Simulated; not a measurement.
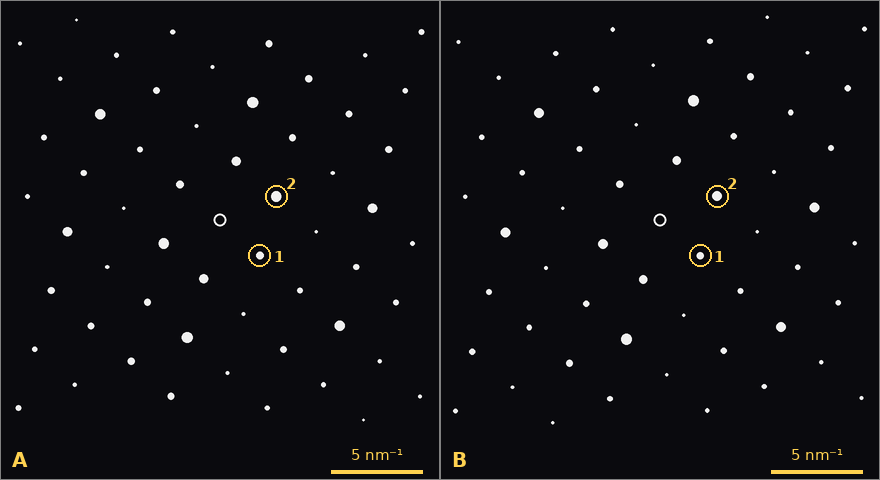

Kinematic electron diffraction patterns (300 kV, B = 0.5 Å², same scale) along [111] of the run's own cell, for the start and the end of one relaxation of Co2As3 with the program, DFT PBE, scalar-relativistic, plane waves, PAW. k mesh 12×12×6. The start is a generated model structure, and the relaxation ends in the nearest stationary point of its symmetry, not necessarily the ground state. Spot 1 is -1 1 0 and spot 2 is -1 0 1 in both.

Start structure:

```yaml
crystal:
  lattice:
    - [3.91141, 0.00000, 0.00000]
    - [-1.95570, 3.38738, 0.00000]
    - [0.00000, 0.00000, 6.08551]
  atoms:
    - { symbol: Co, position: [0.33333, 0.66667, 0.24500] }
    - { symbol: Co, position: [0.66667, 0.33333, 0.75500] }
    - { symbol: As, position: [0.00000, 0.00000, 0.00000] }
    - { symbol: As, position: [0.33333, 0.66667, 0.64500] }
    - { symbol: As, position: [0.66667, 0.33333, 0.35500] }
```

Which pattern belongs to the start structure, and which to the relaxed one?

Answer. A is the start: its cell gives d(1) = 3.387 Å, d(2) = 2.960 Å and an angle of 64.1°. B is the relaxed structure, with d(1) = 3.357 Å (-0.9 %), d(2) = 2.917 Å (-1.4 %) and 64.2°.

Name reflections whose intensity changes strongly on relaxation.

Answer. 3 0 -3 goes from 16 to 5.5 % of the strongest spot; 0 3 -3 goes from 16 to 5.5 % of the strongest spot; 2 1 -3 goes from 13 to 4.8 % of the strongest spot.

Summarise the relaxation behind the change.

Answer. The volume changed by -4.8 % to 15.35 Å³ an atom; with the mean shift removed, the atoms moved by up to 0.16 Å relative to the cell; the space group stayed P-3m1 (No. 164); the free energy fell by 15 meV an atom. Relaxed cell: a = 3.876 Å, b = 3.876 Å, c = 5.897 Å, α = 90.00°, β = 90.00°, γ = 120.00°.

The PBE cell relaxation behind this (5 atoms in its input) took 6 min (wall time) on one thread (processor not recorded). Launch command: `dft run input.yaml --threads 1 --pin off --max-ram 2560MiB --backend cpu --events-out ev --progress --plain --runs-dir out`. The program was a development build.
